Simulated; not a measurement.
# ReP3: from a guess to a relaxed structure

The task: take a trial cell of ReP3 to zero force and stress.

Computed with an electronic-structure code (DFT PBE, scalar-relativistic, plane waves, PAW, unless a step's input says otherwise).

## Step 1: The structure to begin with

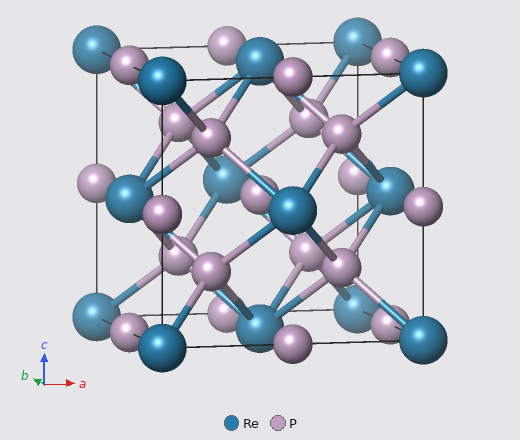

The starting structure, seen slightly off an axis (rhenium blue, phosphorus pink). Atoms on the faces are drawn again on the opposite ones. The cell drawn here is the conventional one.

As a file:

```
CELL_PARAMETERS angstrom
0.00000 3.38908 3.38908
3.38908 0.00000 3.38908
3.38908 3.38908 0.00000
ATOMIC_POSITIONS crystal
Re 0.00000 0.00000 0.00000
P 0.50000 0.50000 0.50000
P 0.75000 0.75000 0.75000
P 0.25000 0.25000 0.25000
```

A structure generator made this guess: random cell by space group and Wyckoff sites (Fm-3m, No. 225). Its size is a rough estimate.

## Step 2: A first look at the guess

Input file input.yaml:

```yaml
crystal:
  lattice:
    - [0.0, 3.38907936, 3.38907936]
    - [3.38907936, 0.0, 3.38907936]
    - [3.38907936, 3.38907936, 0.0]
  atoms:
    - { symbol: Re, position: [0.0, 0.0, 0.0] }
    - { symbol: P, position: [0.5, 0.5, 0.5] }
    - { symbol: P, position: [0.75, 0.75, 0.75] }
    - { symbol: P, position: [0.25, 0.25, 0.25] }
basis:
  ecutwfc: 420
kpoints:
  mp_grid: { grid: [4, 4, 4] }
hamiltonian:
  xc: pbe
scf:
  occupations: { method: gaussian, width: 0.1 }
  lower_state_search: "off"
output:
  forces: true
  stress: true
  eigenvalues: true
```

Command:

```console
$ dft run input.yaml --threads 1 --pin off --max-ram 2560MiB --backend cpu --events-out ev --progress --plain --runs-dir out
```

The program printed (excerpt; [...] marks lines left out):

```text
Warning: RAYON_NUM_THREADS=1 ignored (pool sized by the plan → 1); use --threads N
[...]
Pseudopotentials: kind: paw
Pseudopotential: Re, paw, valence charge 15, recommended cutoff 420 eV (normal), Re.paw
Pseudopotential: P, paw, valence charge 5, recommended cutoff 420 eV (normal), P.paw
Functional definition: PBE
[...]
Crystal: 4 atoms, lattice volume = 77.853 Å³
Basis set: ecut = 420 eV, 1471 PW (Γ), exchange–correlation on 72×72×72 points (8 copies of the dense FFT grid, shifted against one another)
Bands: 19, of which v1, the nominal top of the filled ones, is band 15 counted from 1 (14 counted from 0)
Symmetry: 48 space group operations
Space group: Fm-3m (ITA 225), of the structure as read, at distance tolerance 4.3e-5 Å
[...]
Entropy (-TS):   -0.024253 eV (-6.063 meV/atom)
Fermi energy:    9.454492 eV
[...]
--- Forces (eV/Å), atoms counted from 1 ---
  atom   1  Re    -0.00000000     0.00000000    -0.00000000
  atom   2  P      0.00000000    -0.00000000    -0.00000000
  atom   3  P     -0.00000000     0.00000000    -0.00000000
  atom   4  P      0.00000000    -0.00000000     0.00000000
[...]
--- Stress (GPa, compression-positive) ---
      -29.201209      -0.000000      -0.000000
        0.000000     -29.201209       0.000000
        0.000000      -0.000000     -29.201209
  P = ⅓ Tr σ = -29.2012 GPa (-292.012 kbar)
--- Band table (eV; the first three rows and the last of 8) ---
  k-point 0: bands = ["-70.5802", "-32.3745", "-32.3745", "-32.3745", "-3.4264", "1.4759", "2.4998", "5.5531", "5.5531", "5.5531", "7.0941", "7.0941", "7.0941", "8.4037", "8.4037", "10.3027", "10.3027", "10.3027", "11.8506"]
[...]
```

Wall time 1.2 s (1 thread of Arm Neoverse V1, shared host); peak memory 0.3 GiB.

The probe gives pressure -29.2 GPa, largest force 0.00 eV/Å, gap on this mesh none (metal). A cheap, loose relaxation comes first.

(Continued in part 2 of 3.)
